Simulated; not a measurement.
# Where Br sits on Ni(111)

Br atoms on one face of a Ni(111) slab of four planes, one for every nine atoms of the outermost plane. The atoms were relaxed with PBE. Deeper planes are drawn paler.

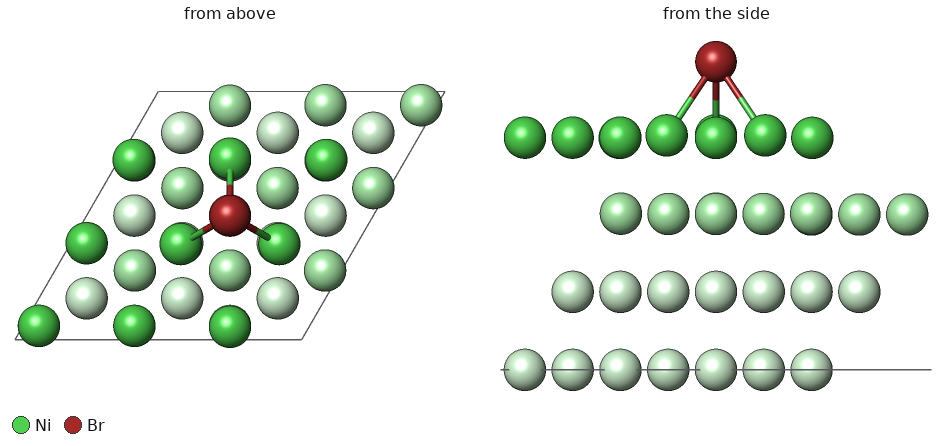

Each Br sits in a hollow between three atoms, 1.96 Å above the outermost plane of Ni, with Br–Ni distances of 2.42 Å. No atom of the second plane lies below it, which makes it the fcc hollow. Whether another site would be lower in energy isn't told by this run.

Cost of the run (relaxation of atoms, PBE, spin-polarised, Ni36Br, 37 atoms, k-mesh 4×4×1, cutoff 420 eV): 24 min of wall time on 4 threads of Arm Neoverse V1, shared host.
